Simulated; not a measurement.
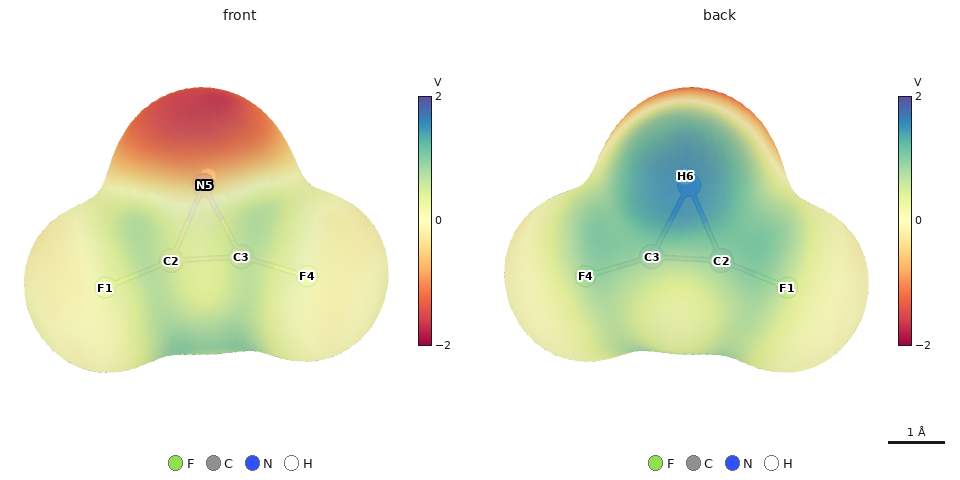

C$_{2}$HF$_{2}$N (SMILES FC1=C(F)N1). The electrostatic potential painted on the density surface at 0.002 e/bohr³, seen from the front and from behind; red is negative and blue positive.

Geometry: PBE0-D4/def2-TZVP.

Theory: RKS PBE0-D4/def2-TZVPP.

```xyz
6

F    -1.0147   -1.0904    1.3571
C    -0.3992   -0.4249    0.4379
C     0.0068   -0.1513   -0.7256
F     0.1569   -0.3018   -1.9990
N     0.7989    0.4666    0.3808
H     0.4935    1.4379    0.5026
```

**Where is the surface potential most negative and most positive?**

The most negative region (about −1.7 V) lies over N5, the most positive (about +1.5 V) over H6. N5 is a likely acceptor of a hydrogen bond.

Run time: the PBE0-D4/def2-TZVPP single point behind this (6 atoms in its input) took 3.3 s of wall time on 2 threads of Arm Neoverse N1. The host was shared, so the time is rough. The program was a development build.
